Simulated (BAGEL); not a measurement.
**C2H8OSi (SMILES CC[SiH2]O) at RI-MP2/cc-pVDZ (density fitting with cc-pvqz-jkfit)**

What is the energy change on altering one bond length of C2H8OSi at RI-MP2/cc-pVDZ (density fitting with cc-pvqz-jkfit)? 

The results are computed with BAGEL 1.2.2.

2 further runs of the same task are left out: 1 that didn't finish, 1 set aside as unsound or not needed.

**1. The molecule**

The species is C2H8OSi (12 atoms), meant as a singlet with charge 0. As SMILES, `CC[SiH2]O`. Geometry: relaxed at PBE0-D4/def2-TZVP. This is one conformer, not always the lowest.

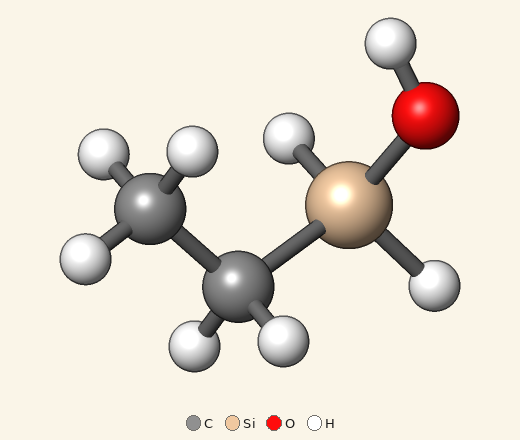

Viewed from a chosen angle; carbon grey, silicon light orange, oxygen red, hydrogen white.

**2. A single-point energy at RI-MP2/cc-pVDZ (density fitting with cc-pvqz-jkfit)**

job.json reads:

```json
{ "bagel" : [

{
  "title" : "molecule",
  "basis" : "cc-pvdz.json",
  "df_basis" : "cc-pvqz-jkfit",
  "angstrom" : "true",
  "geometry" : [
    { "atom" : "C", "xyz" : [   -1.462000,   -0.315100,   -0.130400 ] },
    { "atom" : "C", "xyz" : [   -0.193100,   -0.595200,    0.670600 ] },
    { "atom" : "Si", "xyz" : [    1.348100,    0.138200,   -0.088600 ] },
    { "atom" : "O", "xyz" : [    1.258000,    1.782700,   -0.229600 ] },
    { "atom" : "H", "xyz" : [   -1.384700,   -0.701300,   -1.150800 ] },
    { "atom" : "H", "xyz" : [   -1.659100,    0.758300,   -0.198700 ] },
    { "atom" : "H", "xyz" : [   -2.341400,   -0.775300,    0.326800 ] },
    { "atom" : "H", "xyz" : [   -0.292100,   -0.210900,    1.691700 ] },
    { "atom" : "H", "xyz" : [   -0.031100,   -1.675800,    0.767200 ] },
    { "atom" : "H", "xyz" : [    1.555800,   -0.473500,   -1.435500 ] },
    { "atom" : "H", "xyz" : [    2.530600,   -0.124900,    0.769100 ] },
    { "atom" : "H", "xyz" : [    0.748100,    2.137600,   -0.957900 ] }
  ]
},
{
  "title" : "hf"
},
{
  "title" : "mp2",
  "ncore" : 8
}

]}
```

The basis set cc-pVDZ is read from a file made from the Basis Set Exchange's data (not shown).

On the command line:

```sh
$ BAGEL_NUM_THREADS=1 BAGEL job.json > job.out
```

The program printed:

```text
* using 1 threads per process

  ===============================================================
  ===============================================================

  *** Geometry ***

  { "atom" : "C", "xyz" : [     -2.762780,     -0.595453,     -0.246420 ] },
  { "atom" : "C", "xyz" : [     -0.364906,     -1.124765,      1.267250 ] },
  { "atom" : "Si", "xyz" : [      2.547540,      0.261160,     -0.167430 ] },
  { "atom" : "O", "xyz" : [      2.377275,      3.368815,     -0.433881 ] },
  { "atom" : "H", "xyz" : [     -2.616704,     -1.325265,     -2.174697 ] },
  { "atom" : "H", "xyz" : [     -3.135245,      1.432979,     -0.375489 ] },
  { "atom" : "H", "xyz" : [     -4.424605,     -1.465105,      0.617562 ] },
  { "atom" : "H", "xyz" : [     -0.551989,     -0.398543,      3.196850 ] },
  { "atom" : "H", "xyz" : [     -0.058770,     -3.166803,      1.449798 ] },
  { "atom" : "H", "xyz" : [      2.940036,     -0.894785,     -2.712702 ] },
  { "atom" : "H", "xyz" : [      4.782141,     -0.236027,      1.453388 ] },
  { "atom" : "H", "xyz" : [      1.413704,      4.039479,     -1.810169 ] },

  Number of auxiliary basis functions:      874

  Since a DF basis is specified, we compute 2- and 3-index integrals:
    o Being stored without compression. Storage requirement is 0.070 GB

  Number of basis functions:      100
  Number of electrons      :       42

    * METHOD: MOLECULE                             1.30

  *** RHF ***

  === Nuclear Repulsion ===
   176.4240781653

      * DIIS with orbital gradients will be used.

  === RHF iteration (cc-pvdz.json) ===
      0       -443.97311385          0.01590130           0.23
      1       -444.15968529          0.00934908           0.24
      2       -444.23384153          0.00154279           0.22
      3       -444.23616853          0.00051813           0.25
      4       -444.23637698          0.00009209           0.20
      5       -444.23638554          0.00001939           0.20
      6       -444.23638605          0.00000639           0.20
      7       -444.23638610          0.00000110           0.20
      8       -444.23638611          0.00000037           0.20
      9       -444.23638611          0.00000012           0.22
     10       -444.23638611          0.00000004           0.20
     11       -444.23638611          0.00000001           0.20
     12       -444.23638611          0.00000000           0.20
    * SCF iteration converged.

    * Permanent dipole moment:
           (    0.562203,     0.192794,     0.304284) a.u.

    * METHOD: HF                                   3.21

  *** RHF ***

  === Nuclear Repulsion ===
   176.4240781653

      * DIIS with orbital gradients will be used.

  === RHF iteration (cc-pvdz.json) ===
      0       -444.23638611          0.00000000           0.20
    * SCF iteration converged.

    * Permanent dipole moment:
           (    0.562203,     0.192794,     0.304284) a.u.

  === DF-MP2 calculation ===

    * freezing 8 orbitals
    * 3-index integral transformation done
    * assembly done

      MP2 correlation energy:   -0.5824370123      0.14

      MP2 total energy:       -444.8188231193

    * METHOD: MP2                                  0.60

  ===============================================================
```

Wall time 5.4 s (1 thread of Intel Xeon Platinum 8259CL at 2.50GHz (Skylake/Cascade Lake), shared host); peak memory 0.22 GiB.

**3. The distorted shape, same level**

calc.json reads:

```json
{ "bagel": [

{
  "title": "molecule",
  "basis": "cc-pvdz.json",
  "df_basis": "cc-pvqz-jkfit",
  "angstrom": true,
  "geometry": [
    { "atom": "C", "xyz": [   -2.477139,   -0.091016,   -0.771212 ] },
    { "atom": "C", "xyz": [   -0.193100,   -0.595200,    0.670600 ] },
    { "atom": "Si", "xyz": [    1.348100,    0.138200,   -0.088600 ] },
    { "atom": "O", "xyz": [    1.258000,    1.782700,   -0.229600 ] },
    { "atom": "H", "xyz": [   -2.399839,   -0.477216,   -1.791612 ] },
    { "atom": "H", "xyz": [   -2.674239,    0.982384,   -0.839512 ] },
    { "atom": "H", "xyz": [   -3.356539,   -0.551216,   -0.314012 ] },
    { "atom": "H", "xyz": [   -0.292100,   -0.210900,    1.691700 ] },
    { "atom": "H", "xyz": [   -0.031100,   -1.675800,    0.767200 ] },
    { "atom": "H", "xyz": [    1.555800,   -0.473500,   -1.435500 ] },
    { "atom": "H", "xyz": [    2.530600,   -0.124900,    0.769100 ] },
    { "atom": "H", "xyz": [    0.748100,    2.137600,   -0.957900 ] }
  ]
},
{ "title": "hf" },
{ "title": "mp2", "ncore": 8 }

]}
```

The basis set cc-pVDZ is read from a file made from the Basis Set Exchange's data (not shown).

On the command line:

```sh
$ BAGEL_NUM_THREADS=1 BAGEL calc.json > calc.out
```

The program printed:

```text
* using 1 threads per process

  ===============================================================
  ===============================================================

  *** Geometry ***

  { "atom" : "C", "xyz" : [     -4.681114,     -0.171995,     -1.457379 ] },
  { "atom" : "C", "xyz" : [     -0.364906,     -1.124765,      1.267250 ] },
  { "atom" : "Si", "xyz" : [      2.547540,      0.261160,     -0.167430 ] },
  { "atom" : "O", "xyz" : [      2.377275,      3.368815,     -0.433881 ] },
  { "atom" : "H", "xyz" : [     -4.535038,     -0.901808,     -3.385656 ] },
  { "atom" : "H", "xyz" : [     -5.053579,      1.856437,     -1.586448 ] },
  { "atom" : "H", "xyz" : [     -6.342939,     -1.041647,     -0.593397 ] },
  { "atom" : "H", "xyz" : [     -0.551989,     -0.398543,      3.196850 ] },
  { "atom" : "H", "xyz" : [     -0.058770,     -3.166803,      1.449798 ] },
  { "atom" : "H", "xyz" : [      2.940036,     -0.894785,     -2.712702 ] },
  { "atom" : "H", "xyz" : [      4.782141,     -0.236027,      1.453388 ] },
  { "atom" : "H", "xyz" : [      1.413704,      4.039479,     -1.810169 ] },

  Number of auxiliary basis functions:      874

  Since a DF basis is specified, we compute 2- and 3-index integrals:
    o Being stored without compression. Storage requirement is 0.070 GB

  Number of basis functions:      100
  Number of electrons      :       42

    * METHOD: MOLECULE                             1.49

  *** RHF ***

  === Nuclear Repulsion ===
   159.4302409926

      * DIIS with orbital gradients will be used.

  === RHF iteration (cc-pvdz.json) ===
      0       -443.80976351          0.01449062           0.21
      1       -443.98552855          0.00865617           0.25
      2       -444.05433203          0.00153587           0.23
      3       -444.05703573          0.00043269           0.22
      4       -444.05722641          0.00008785           0.21
      5       -444.05723934          0.00002862           0.21
      6       -444.05724114          0.00001116           0.21
      7       -444.05724145          0.00000367           0.21
      8       -444.05724149          0.00000187           0.23
      9       -444.05724149          0.00000058           0.21
     10       -444.05724149          0.00000017           0.21
     11       -444.05724149          0.00000008           0.20
     12       -444.05724149          0.00000002           0.23
     13       -444.05724149          0.00000000           0.22
    * SCF iteration converged.

    * Permanent dipole moment:
           (    0.623972,     0.179599,     0.355605) a.u.

    * METHOD: HF                                   3.49

  *** RHF ***

  === Nuclear Repulsion ===
   159.4302409926

      * DIIS with orbital gradients will be used.

  === RHF iteration (cc-pvdz.json) ===
      0       -444.05724149          0.00000000           0.20
    * SCF iteration converged.

    * Permanent dipole moment:
           (    0.623972,     0.179599,     0.355605) a.u.

  === DF-MP2 calculation ===

    * freezing 8 orbitals
    * 3-index integral transformation done
    * assembly done

      MP2 correlation energy:   -0.6020834205      0.15

      MP2 total energy:       -444.6593249115

    * METHOD: MP2                                  0.61

  ===============================================================
```

Run time: 6 s. Hardware: 1 thread of Intel Xeon Platinum 8259CL at 2.50GHz (Skylake/Cascade Lake), shared host; peak memory 0.22 GiB.

**4. Results**

At RI-MP2/cc-pVDZ (density fitting with cc-pvqz-jkfit), 8 core orbitals frozen:

```
                                                         quantity          value
                                        first shape: total energy  -444.81882 Eh
         first shape: correlation energy (8 core orbitals frozen)     -582.4 mEh
                                    distorted shape: total energy  -444.65932 Eh
     distorted shape: correlation energy (8 core orbitals frozen)     -602.1 mEh
energy change with the C1–C2 bond stretched from 1.526 to 2.748 Å       4.340 eV
```

**Reading.** One bond (distorted shape) is far stretched, which a spin-restricted single reference describes badly; perturbation theory on it can break down and give far too much correlation. With the C1–C2 bond stretched from 1.526 to 2.748 Å the energy rises by 4.34 eV (100 kcal/mol). The first shape isn't relaxed at this level, so the change isn't measured from a minimum. A restricted reference can't describe the breaking bond well at this length.
